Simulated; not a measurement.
# Amorphous Ga₂O₃: distribution of bond angles

Amorphous Ga₂O₃ at 4.64 g/cm³. 95 atoms were melted at 5000 K with the pair potential of Pedone and co-workers (2006) and cooled to 300 K at 50 K/ps; then Ga took the place of Fe. After that the atoms were relaxed with PBE in the fixed cell. The density was set from the start. At this density PBE finds a pressure of −1.7 GPa: the cell would rather shrink.

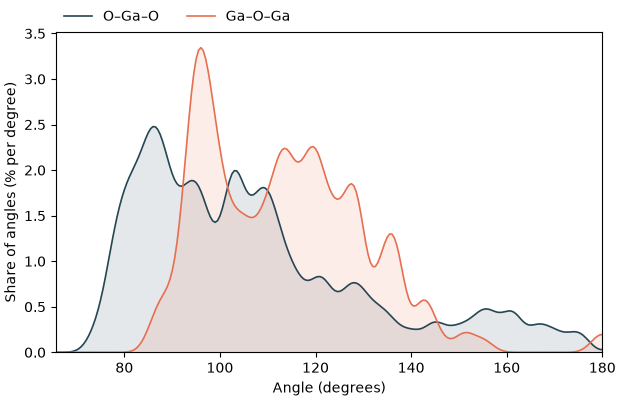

The O–Ga–O angles average 107.2° with a standard deviation of 24.3°; 18 of the 38 Ga atoms have four neighbours, 18 five and 2 six, counted to 2.3 Å. The Ga–O–Ga angles average 113.4° with a standard deviation of 16.3°. The curves are smoothed by 2°.

Unless a measurement is named, the values are calculated.

The run (relaxation of atoms, PBE, Ga2O3, 95 atoms, k-mesh 1×1×1, cutoff 420 eV) took 4 min on 4 threads of Intel Xeon Platinum 8488C (Sapphire Rapids), shared host.
